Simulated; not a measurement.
C₃H₁₀CuOP

```tsv
atom	x (Å)	y (Å)	z (Å)
C	-0.5340	-1.4769	0.8404
P	0.0159	0.0332	-0.0160
C	1.8242	-0.1732	-0.0802
C	-0.4867	-0.2736	-1.7394
Cu	-0.6694	1.8800	0.8420
O	-1.1494	3.4833	1.4813
H	-0.1906	-1.4526	1.8757
H	-0.1452	-2.3740	0.3525
H	-1.6244	-1.5146	0.8466
H	2.2609	0.6348	-0.6692
H	2.0999	-1.1330	-0.5238
H	2.2319	-0.1119	0.9300
H	-0.1144	0.5318	-2.3743
H	-0.0998	-1.2286	-2.1033
H	-1.5758	-0.2772	-1.8041
H	-1.8429	3.4525	2.1417
```

Geometry: PBE0-D4/def2-TZVP.

Level of theory: RKS PBE0-D4/def2-TZVPP.

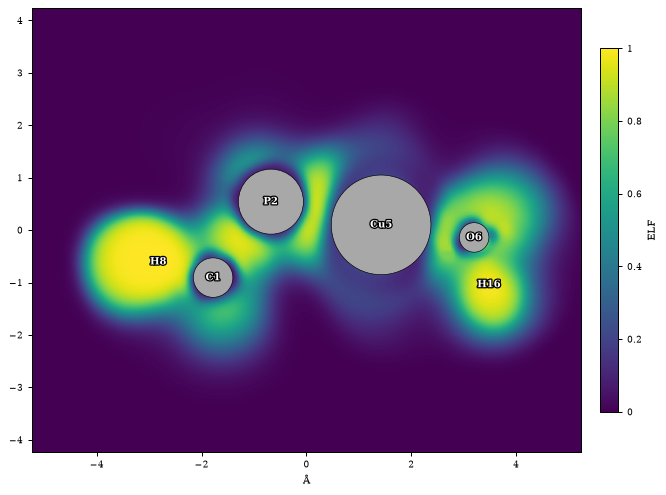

Figure 1. Electron localisation function on the plane of atoms C1, P2 and Cu5. Grey discs cover the atomic cores.

Read the bonding off the picture.

Answer. The plane passes through C, P, Cu, O and H nuclei.
Cu–O (1.79 Å): the ELF peaks at about 0.85 in the valence shell of O, 0.5 Å from its nucleus, and is about 0.20 at the midpoint.
C–P (1.82 Å): the ELF peaks at about 0.95 between the atoms; a shared electron pair.
Cu–P (2.15 Å): the ELF peaks at about 0.90 between the atoms.
O–H (0.96 Å): the ELF climbs to about 1 towards the hydrogen, as it does in any bond to H (an ordinary covalent bond to hydrogen).
C–H (1.09 Å): the ELF climbs to about 1 towards the hydrogen: an ordinary covalent bond to hydrogen.

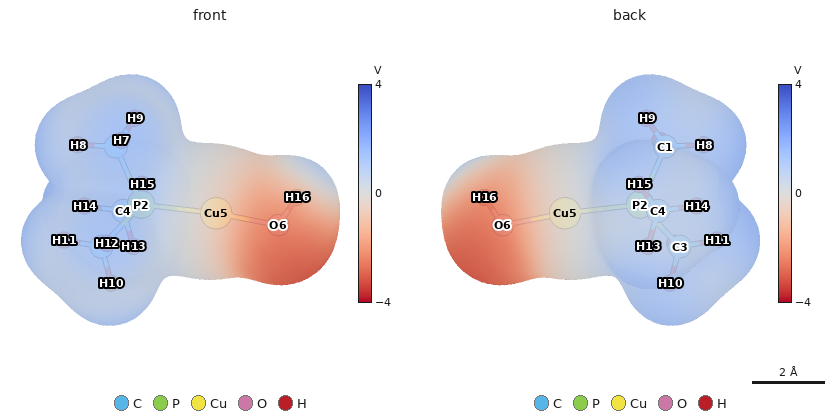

Figure 2. The molecular electrostatic potential painted on the density surface at 0.002 e/bohr³, seen from the front and from behind; the colour scale runs from red (negative) to blue (positive).

Describe the electrostatic potential map.

Answer. The most negative region (about −3.0 V, or −69 kcal/mol for a unit charge) lies over O6, the most positive (about +1.5 V, or +35 kcal/mol for a unit charge) over H8, H11 and H14. O6 is a likely acceptor of a hydrogen bond.

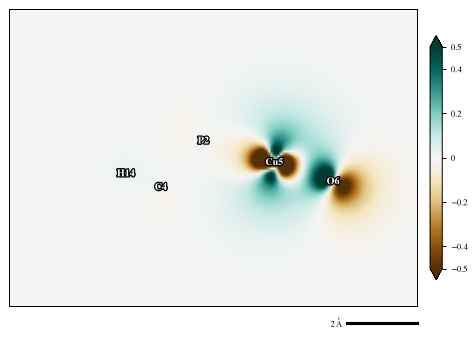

Figure 3. The HOMO−1 on the plane of atoms C4, P2 and Cu5 (values in Å⁻³ᐟ²; the overall sign is arbitrary).

What is the character of this orbital?

Answer. Its weight (Hirshfeld) is mainly on Cu5 (about 60 %) and O6 (about 35 %). Its energy is −6.07 eV.

Run time: the PBE0-D4/def2-TZVPP single point behind this (16 atoms in its input) needed 2.4 s on one NVIDIA H100 GPU, with 2 threads of AMD EPYC 7R13. Launch command: `dft run in.yaml --threads 2 --pin off --events-out ev --progress --plain --max-ram 22528MiB --backend cuda --devices 0, --max-vram 18GiB`. The host and GPU were shared with other jobs. The program was a development build.
